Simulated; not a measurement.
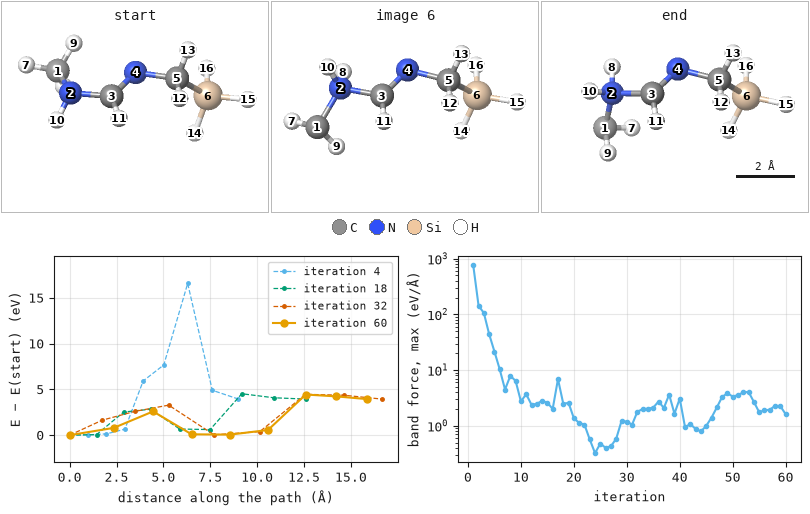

A search for the minimum-energy path of C3H10N2Si by the nudged elastic band. Images are numbered from 0 (start) to 8 (end). The plot follows the band through its iterations. The picture is a ball-and-stick view, seen from a free direction.

The calculation used RKS PBE/STO-3G. Set-up: 7 movable images; climbing image; force threshold 0.03 eV/Å; iteration limit 60; starting path through a guess of the saddle point.

Judge this run.

Answer. The result isn't final. The band hadn't converged when the run stopped after 60 iterations. The largest component of the band force went from 760 to 1.6 eV/Å. The barrier read from it is provisional, though the highest image hardly moved in the last two iterations. The first iteration put the highest image at 196.65 eV. The highest point, image 6, lies 4.44 eV above the start and 0.50 eV above the end; the end is at +3.94 eV relative to the start.

Limits of the set-up: STO-3G is a minimal basis, so the numbers are rough.

Cost: 10 min on 1 thread of AMD EPYC 9R45 96-Core Processor (Zen 5), on a shared host, peak memory 0.12 GiB.
